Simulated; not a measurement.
Input file:

```
crystal:
  periodic: [false, false, false]
  atoms:
    - { symbol: O, position_ang: [-1.9204, 1.3699, 0.1847] }
    - { symbol: C, position_ang: [-1.3424, 0.8312, 1.0481] }
    - { symbol: C, position_ang: [-0.0762, 0.1058, 0.8301] }
    - { symbol: Si, position_ang: [0.5807, -0.1298, -0.8983] }
    - { symbol: O, position_ang: [2.0172, -0.8409, -1.0229] }
    - { symbol: Cl, position_ang: [-0.6773, -1.5132, -1.8252] }
    - { symbol: H, position_ang: [-1.6743, 0.854, 2.096] }
    - { symbol: H, position_ang: [0.7562, 0.678, 1.3954] }
    - { symbol: H, position_ang: [-0.1443, -0.8517, 1.3794] }
    - { symbol: H, position_ang: [2.55459, -0.05237, -0.7592] }
    - { symbol: H, position_ang: [2.0267, -1.6623, -1.4897] }
basis:
  gaussian: { orbitals: def2-SVP }
hamiltonian:
  xc: lda
relax:
  f_tol: 0.02
  max_steps: 50
output:
  orbitals: {}
```

Launched as:

```sh
dft run input.yaml --threads 2 --pin off --max-ram 3072MiB --backend cpu --events-out ev --progress --plain --runs-dir out
```

The fields are those of the run's last geometry, not of the input's.

At this geometry the atoms fall into two loosely joined parts.

The calculation used RKS LDA/def2-SVP.

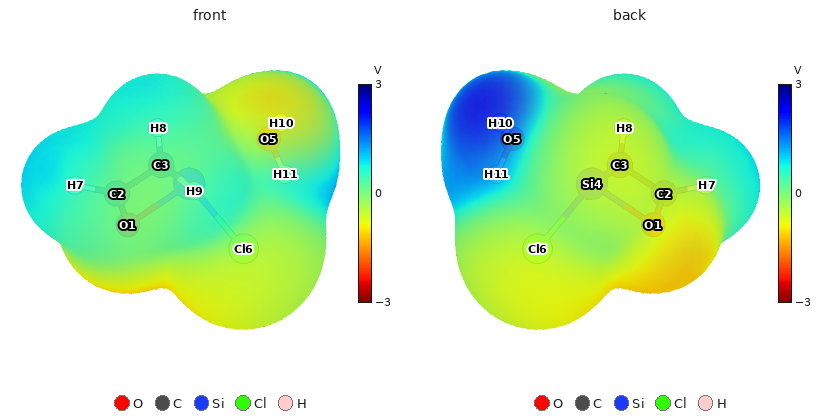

C2H5ClO2Si. The electrostatic potential painted on the density surface at 0.001 e/bohr³, seen from the front and from behind; red is negative and blue positive.

**Where is the surface potential most negative and most positive?**

The most negative region (about −1.2 V) lies over O1, the most positive (about +2.1 V) over H10. O1 is a likely acceptor of a hydrogen bond.

The LDA/def2-SVP relaxation behind this (11 atoms in its input) needed 18 s of wall time on 2 threads of Intel Xeon 6975P-C (Granite Rapids), with a peak memory of 0.17 GiB. The host was shared, so the time is rough. The program was a development build.
